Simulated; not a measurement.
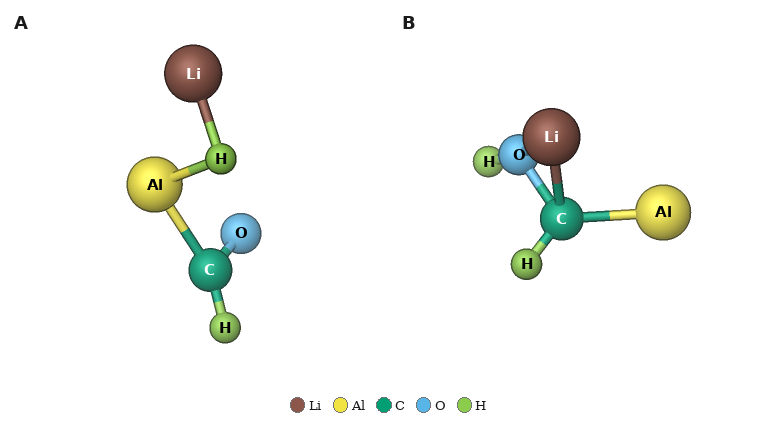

2 stationary structures of one formula. Geometries: PBE-D4/def2-SVP. Electronic energies: PBE-D4/def2-SVP, without zero-point energy. No frequency run is at hand to confirm each as a minimum.

**Rank them by energy, lowest first.**

B is lowest (C1); A lies 0.8 kcal/mol above it (C1).

Timing: of two timed runs behind this (inputs of 6 atoms), the shorter took 20 s of wall time and the longer 52 s, on 2 threads of Arm Neoverse V1. The hosts were shared, so the times are rough. The program was a development build.
